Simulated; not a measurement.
Run report: Es⁷⁶⁺, atomic calculation

- system: Es⁷⁶⁺ (Z = 99, 23 electrons) in the configuration [Ar] 3d5 (high spin).
- method: scalar-relativistic Kohn-Sham, LB94 model potential, spin-polarised, spherical densities, finite nucleus (the in-house radial solver)

Results in brief:

- outcome: converged
- kinetic energy: 34356.9754 hartree
- electron–nucleus energy: −64292.8835 hartree
- Hartree energy: 3005.8481 hartree
- radius at density 0.001 e/bohr³: 0.45 bohr
- SCF iterations: 13
- hardware: 1 CPU thread, shared host

Input:
```
Z 99
configuration [Ar] 3d5 4s0 4p0
relativity scalar-relativistic
functional lda,pw
spin polarised
nucleus finite rms 5.8505 fm
c 137.035999084
```

Energies in input and log are in hartree, lengths in bohr (the nuclear radius in fm).

The program's output:
```
1s      1   1.0000       -5350.39052638
2s      1   1.0000       -1209.36041888
2p      1   3.0000       -1019.90890448
3s      1   1.0000        -458.37526866
3p      1   3.0000        -405.24587643
3d      1   5.0000        -368.83880869
4s      1   0.0000        -236.81577085
4p      1   0.0000        -216.02097700
1s      2   1.0000       -5350.42843099
2s      2   1.0000       -1209.34116713
2p      2   3.0000       -1019.88467866
3s      2   1.0000        -456.81281996
3p      2   3.0000        -403.75093501
3d      2   0.0000        -367.35982169
4s      2   0.0000        -236.21320938
4p      2   0.0000        -215.46162421
Etot None
Ekin 34356.97540578353
Encl -64292.88352638781
Eh 3005.8480811545423
Exc None
err 1.7240555834112054e-08
it 13
```

Slater integrals of the outer shells (hartree):

| integral | value |
| --- | --- |
| F0(3d,3d) | 7.6205 |
| F2(3d,3d) | 3.9344 |
| F4(3d,3d) | 2.5441 |
| F0(3d,3p) | 7.1147 |
| F2(3d,3p) | 3.4120 |
| G1(3d,3p) | 3.6556 |
| G3(3d,3p) | 2.4453 |
| F0(3d,3s) | 7.2444 |

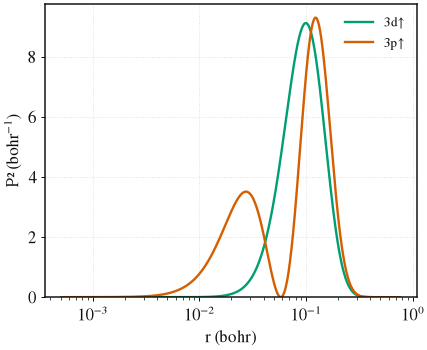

The radial probability densities P² of 3p up and 3d up. 3d up: outer maximum at 0.0997 bohr, ⟨r⟩ = 0.119 bohr, 0 nodes, eigenvalue −10.04 keV; 3p up: outer maximum at 0.123 bohr, ⟨r⟩ = 0.132 bohr, 1 node, eigenvalue −11.03 keV.

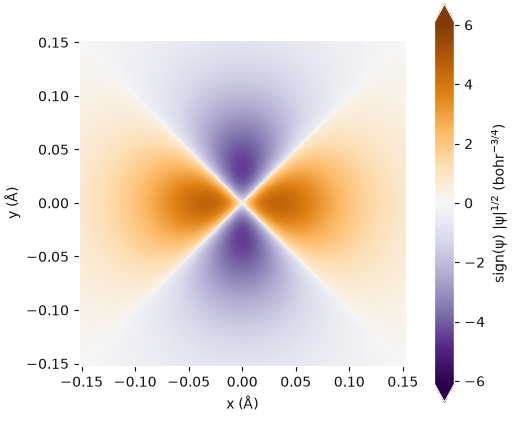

The 3d(x²−y²) orbital of down spin. In the xy plane through the nucleus, the colour gives the signed square root of ψ. (1 bohr = 0.529 Å.) The radial function comes from the spherical calculation and is multiplied by a real spherical harmonic; the overall sign is chosen so that the largest lobe of P(r) is positive; at the scalar-relativistic level it is the large component. It has two nodal planes at 45° to x and y and no radial node. The maximum of P² lies at 0.0996 bohr, ⟨r⟩ = 0.119 bohr, 90 % of the charge lies within 0.182 bohr, and the eigenvalue is −9996 eV (the orbital is empty).

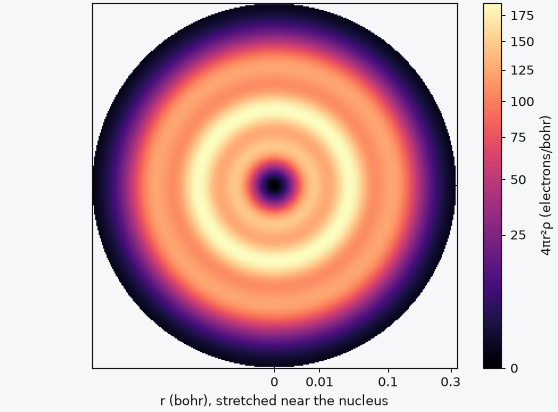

The radial density 4πr²ρ as a disc about the nucleus, with the radius drawn as r to the power 0.4. There are 3 maxima, at r = 0.00731, 0.0368 and 0.111 bohr, parted by minima at 0.0156 and 0.0768 bohr, inside which lie 1.8 and 10.9 electrons.

The run behind this took 0.18 s of wall time on one thread (processor not recorded).
